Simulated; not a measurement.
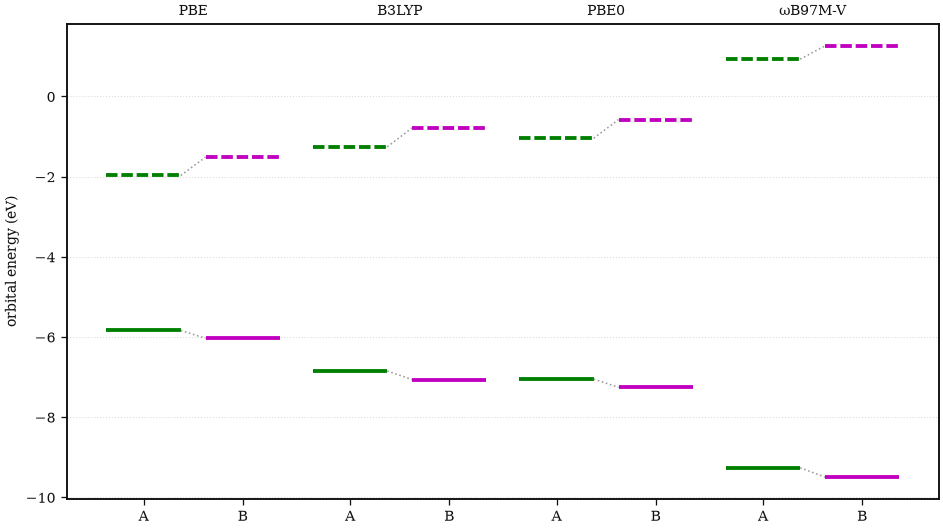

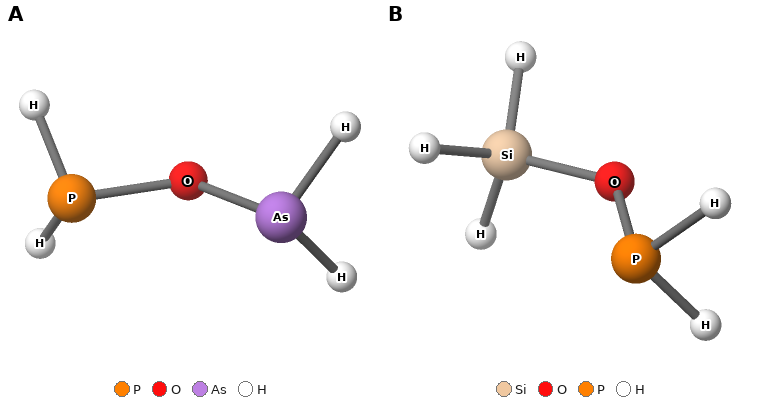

One change: A, AsPH₄O (SMILES PO[AsH2]), becomes B, SiPH₅O (SMILES [SiH3]OP). AsH₂ on O is replaced by SiH₃. HOMO (solid) and LUMO (dashed) computed in def2-TZVPP at PBE0-D4/def2-TZVP geometries, both minima by their frequencies, gas phase. Empty levels above zero depend strongly on the basis.

What does the change do to HOMO and LUMO?

Answer. PBE: the HOMO falls by 0.20 eV, the LUMO rises by 0.46 eV, and the separation goes from 3.87 to 4.52 eV. B3LYP: the HOMO falls by 0.22 eV, the LUMO rises by 0.47 eV, and the separation goes from 5.59 to 6.28 eV. PBE0: the HOMO falls by 0.20 eV, the LUMO rises by 0.46 eV, and the separation goes from 6.01 to 6.68 eV. ωB97M-V: the HOMO falls by 0.23 eV, the LUMO rises by 0.33 eV, and the separation goes from 10.20 to 10.75 eV.

Do the functionals agree on the effect?

Answer. They agree on the direction for both levels; the HOMO shift lies between −0.23 and −0.20 eV and the LUMO shift between 0.33 and 0.47 eV, while the separations themselves differ by up to 6.3 eV between functionals.
